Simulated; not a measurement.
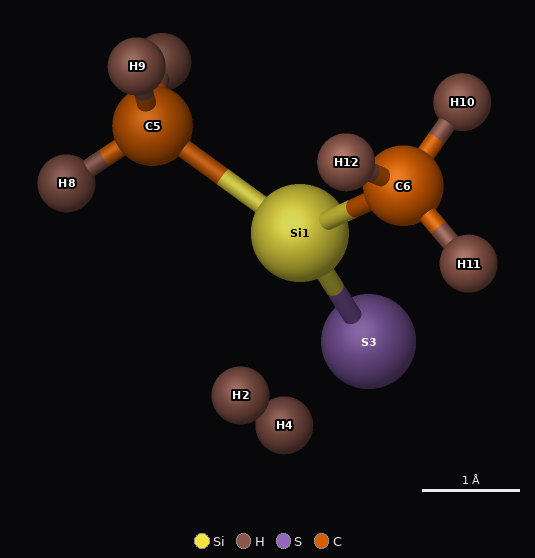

**Figure 1.** The starting structure (ball-and-stick view, seen at a tilt; atoms are numbered from 1 in the order of the input).

# Geometry relaxation, with input and output: C$_{2}$H$_{8}$SSi (part 1 of 2)

System: C$_{2}$H$_{8}$SSi.
Method: RKS B3LYP-D4/def2-SVP.

The input holds or restrains some coordinates. It belongs to a series of runs on one base structure; here: pulled along the bonds that form and break, towards end A. Figures and captions count atoms from 1; the log counts them from 0 in places.

## The input
```yaml
crystal:
  periodic: [false, false, false]
  atoms:
    - { symbol: Si, position_ang: [0.0811, -0.3476, -0.3361] }
    - { symbol: H, position_ang: [-0.6738, 0.7044, -1.6944] }
    - { symbol: S, position_ang: [0.2653, -1.6747, -1.8972] }
    - { symbol: H, position_ang: [-0.5093, -0.0893, -2.2473] }
    - { symbol: C, position_ang: [1.5494, 0.632, 0.3537] }
    - { symbol: C, position_ang: [-1.3526, -0.4086, 0.9008] }
    - { symbol: H, position_ang: [2.3688, -0.0417, 0.5925] }
    - { symbol: H, position_ang: [1.9217, 1.3334, -0.3881] }
    - { symbol: H, position_ang: [1.3016, 1.1915, 1.2522] }
    - { symbol: H, position_ang: [-1.1662, -1.1589, 1.6645] }
    - { symbol: H, position_ang: [-2.2751, -0.6835, 0.3991] }
    - { symbol: H, position_ang: [-1.5109, 0.543, 1.4001] }
basis:
  gaussian: { orbitals: def2-SVP }
hamiltonian:
  xc: b3lyp
  dispersion: d4
relax:
  f_tol: 0.15
  max_steps: 25
  restrain:
    - { distance: [3, 1], at: 1.92, k: 30.0 }
    - { distance: [0, 1], at: 1.42, k: 30.0 }
    - { distance: [3, 2], at: 1.36, k: 30.0 }
```

Run on 2 threads of Arm Neoverse V1, 24 GiB of memory available, shared host.

Command:
```bash
dft run input.yaml --threads 2 --pin off --max-ram 3072MiB --backend cpu --events-out ev --progress --plain --runs-dir out
```

## Log
```
The last accepted step is kept in [file] (removed where the run ends without a failure and the disk answers)
Engine: dft, aarch64-unknown-linux-gnu
Functional definition: B3LYP
  parameter a0 = 0.2
  parameter ax = 0.72
  parameter ac = 0.81
  exchange = (1 - a0 - ax)*slater_x + ax*b88_x + a0*exact_x
  correlation = (1 - ac)*vwn_rpa_c + ac*lyp_c
1112 factors; integrals over basis functions are off by at most 3.4e-4 eV
mean field evaluation 1: about -20900.9770 eV, gradient 6.1e1 eV
mean field evaluation 2: about -20897.9828 eV, gradient 6.6e1 eV
mean field evaluation 4: about -20909.9972 eV, gradient 2.1e0 eV
mean field evaluation 8: about -20910.0129 eV, gradient 1.6e-2 eV
mean field -20910.01290361 eV, -768.4288008918 hartree, gradient 6.3e-5 eV, S^2 0.000000; 0 other end points of the search recorded, 0 dependent functions left out
the calculation of the forces begins
reference -20910.01315963 eV, -768.4288103003 hartree; 25, 25 occupied and 79, 79 virtual orbitals, 1112 factors
relax step   1: F+E_penalty+E_count = -20910.47867480 eV  Δ(F+E_penalty+E_count) = +0.000e0 eV  max|allowed force component| = 1.050e0 eV/Å  E_restraint = 19.23727813 eV  max|allowed force component, restraints' pulls added| = 3.481e1 eV/Å  Δτ_max = 0.0000 Å  (26 SCF iters, accepted)
  distance H 3 - H 1 = 0.9812 Å
  distance Si 0 - H 1 = 1.8766 Å
  distance H 3 - S 2 = 1.7989 Å
these checks for a lower state are left out or cut short: starts, cluster_reference, orbital_swaps, neighbouring_geometries, increment
1112 factors; integrals over basis functions are off by at most 3.3e-4 eV
mean field evaluation 16: about -20909.7884 eV, gradient 1.1e1 eV
mean field -20910.65597138 eV, -768.4524331965 hartree, gradient 5.9e-5 eV, S^2 0.000000; 0 other end points of the search recorded, 0 dependent functions left out
the calculation of the forces begins
reference -20910.65622020 eV, -768.4524423404 hartree; 25, 25 occupied and 79, 79 virtual orbitals, 1112 factors
relax step   2: F+E_penalty+E_count = -20911.07315150 eV  Δ(F+E_penalty+E_count) = -5.945e-1 eV  max|allowed force component| = 3.375e0 eV/Å  E_restraint = 7.55776638 eV  max|allowed force component, restraints' pulls added| = 2.243e1 eV/Å  Δτ_max = 0.1962 Å  (28 SCF iters, accepted)
  distance H 3 - H 1 = 1.3223 Å
  distance Si 0 - H 1 = 1.7278 Å
  distance H 3 - S 2 = 1.5876 Å
these checks for a lower state are left out or cut short: starts, cluster_reference, orbital_swaps, neighbouring_geometries, increment
1112 factors; integrals over basis functions are off by at most 5.6e-4 eV
mean field -20911.72629377 eV, -768.4917668189 hartree, gradient 1.9e-5 eV, S^2 0.000000; 0 other end points of the search recorded, 0 dependent functions left out
the calculation of the forces begins
reference -20911.72654041 eV, -768.4917758827 hartree; 25, 25 occupied and 79, 79 virtual orbitals, 1112 factors
relax step   3: F+E_penalty+E_count = -20912.13509541 eV  Δ(F+E_penalty+E_count) = -1.062e0 eV  max|allowed force component| = 2.074e0 eV/Å  E_restraint = 1.47585358 eV  max|allowed force component, restraints' pulls added| = 8.913e0 eV/Å  Δτ_max = 0.1948 Å  (27 SCF iters, accepted)
  distance H 3 - H 1 = 1.6417 Å
  distance Si 0 - H 1 = 1.5596 Å
  distance H 3 - S 2 = 1.3982 Å
these checks for a lower state are left out or cut short: starts, cluster_reference, orbital_swaps, neighbouring_geometries, increment
1112 factors; integrals over basis functions are off by at most 5.7e-4 eV
mean field evaluation 32: about -20912.1402 eV, gradient 4.4e-4 eV
mean field -20912.14017516 eV, -768.5069766795 hartree, gradient 1.2e-5 eV, S^2 0.000000; 0 other end points of the search recorded, 0 dependent functions left out
the calculation of the forces begins
reference -20912.14042268 eV, -768.5069857755 hartree; 25, 25 occupied and 79, 79 virtual orbitals, 1112 factors
relax step   4: F+E_penalty+E_count = -20912.54850627 eV  Δ(F+E_penalty+E_count) = -4.134e-1 eV  max|allowed force component| = 1.233e0 eV/Å  E_restraint = 0.00351052 eV  max|allowed force component, restraints' pulls added| = 9.507e-1 eV/Å  Δτ_max = 0.1943 Å  (27 SCF iters, accepted)
  distance H 3 - H 1 = 1.9194 Å
  distance Si 0 - H 1 = 1.4346 Å
  distance H 3 - S 2 = 1.3553 Å
these checks for a lower state are left out or cut short: starts, cluster_reference, orbital_swaps, neighbouring_geometries, increment
1112 factors; integrals over basis functions are off by at most 5.7e-4 eV
mean field -20912.25532242 eV, -768.5112082632 hartree, gradient 2.6e-5 eV, S^2 0.000000; 0 other end points of the search recorded, 0 dependent functions left out
the calculation of the forces begins
reference -20912.25557109 eV, -768.5112174017 hartree; 25, 25 occupied and 79, 79 virtual orbitals, 1112 factors
relax step   5: F+E_penalty+E_count = -20912.66807350 eV  Δ(F+E_penalty+E_count) = -1.196e-1 eV  max|allowed force component| = 9.991e-1 eV/Å  E_restraint = 0.03273088 eV  max|allowed force component, restraints' pulls added| = 4.599e-1 eV/Å  Δτ_max = 0.1906 Å  (25 SCF iters, accepted)
  distance H 3 - H 1 = 1.9477 Å
  distance Si 0 - H 1 = 1.4566 Å
  distance H 3 - S 2 = 1.3686 Å
these checks for a lower state are left out or cut short: starts, cluster_reference, orbital_swaps, neighbouring_geometries, increment
1112 factors; integrals over basis functions are off by at most 6.1e-4 eV
mean field -20912.13308798 eV, -768.5067162303 hartree, gradient 7.9e-6 eV, S^2 0.000000; 0 other end points of the search recorded, 0 dependent functions left out
the calculation of the forces begins
reference -20912.13333691 eV, -768.5067253782 hartree; 25, 25 occupied and 79, 79 virtual orbitals, 1112 factors
relax step   6: F+E_penalty+E_count = -20912.54508682 eV  Δ(F+E_penalty+E_count) = +1.230e-1 eV  max|allowed force component| = 1.073e0 eV/Å  E_restraint = 0.02416535 eV  max|allowed force component, restraints' pulls added| = 1.626e0 eV/Å  Δτ_max = 0.1882 Å  (26 SCF iters, rejected (line search))
  distance H 3 - H 1 = 1.9477 Å
  distance Si 0 - H 1 = 1.4489 Å
  distance H 3 - S 2 = 1.3575 Å
these checks for a lower state are left out or cut short: starts, cluster_reference, orbital_swaps, neighbouring_geometries, increment
1112 factors; integrals over basis functions are off by at most 5.9e-4 eV
mean field -20912.27718034 eV, -768.5120115269 hartree, gradient 5.6e-5 eV, S^2 0.000000; 0 other end points of the search recorded, 0 dependent functions left out
the calculation of the forces begins
reference -20912.27742855 eV, -768.5120206486 hartree; 25, 25 occupied and 79, 79 virtual orbitals, 1112 factors
relax step   7: F+E_penalty+E_count = -20912.69142569 eV  Δ(F+E_penalty+E_count) = -2.335e-2 eV  max|allowed force component| = 1.038e0 eV/Å  E_restraint = 0.02798981 eV  max|allowed force component, restraints' pulls added| = 2.455e-1 eV/Å  Δτ_max = 0.0941 Å  (24 SCF iters, accepted)
  distance H 3 - H 1 = 1.9478 Å
  distance Si 0 - H 1 = 1.4529 Å
  distance H 3 - S 2 = 1.3625 Å
these checks for a lower state are left out or cut short: starts, cluster_reference, orbital_swaps, neighbouring_geometries, increment
1112 factors; integrals over basis functions are off by at most 6.2e-4 eV
mean field -20912.28902791 eV, -768.5124469172 hartree, gradient 6.3e-5 eV, S^2 0.000000; 0 other end points of the search recorded, 0 dependent functions left out
the calculation of the forces begins
reference -20912.28927600 eV, -768.5124560343 hartree; 25, 25 occupied and 79, 79 virtual orbitals, 1112 factors
relax step   8: F+E_penalty+E_count = -20912.70291103 eV  Δ(F+E_penalty+E_count) = -1.149e-2 eV  max|allowed force component| = 1.103e0 eV/Å  E_restraint = 0.02373463 eV  max|allowed force component, restraints' pulls added| = 6.969e-2 eV/Å  Δτ_max = 0.0999 Å  (23 SCF iters, accepted)
  distance H 3 - H 1 = 1.9475 Å
  distance Si 0 - H 1 = 1.4487 Å
  distance H 3 - S 2 = 1.3588 Å
1112 factors; integrals over basis functions are off by at most 6.2e-4 eV
mean field evaluation 64: about -20912.1929 eV, gradient 5.3e0 eV
```

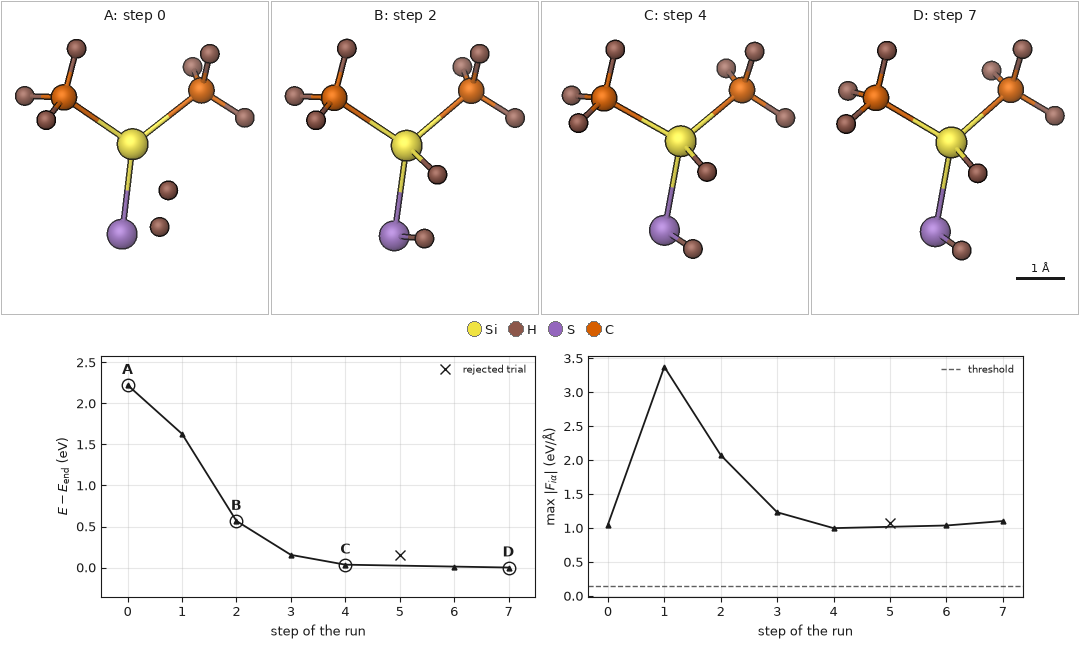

**Figure 2.** Frames of the restrained relaxation (ball-and-stick view, seen at a tilt) above the curves, on which the letters mark them (the first geometry is step 0 here and step 1 in the log).

Timing: the B3LYP-D4/def2-SVP relaxation behind this (12 atoms in its input) needed 24 s of wall time on 2 threads of Arm Neoverse V1. The machine was shared, and the program was a development build.
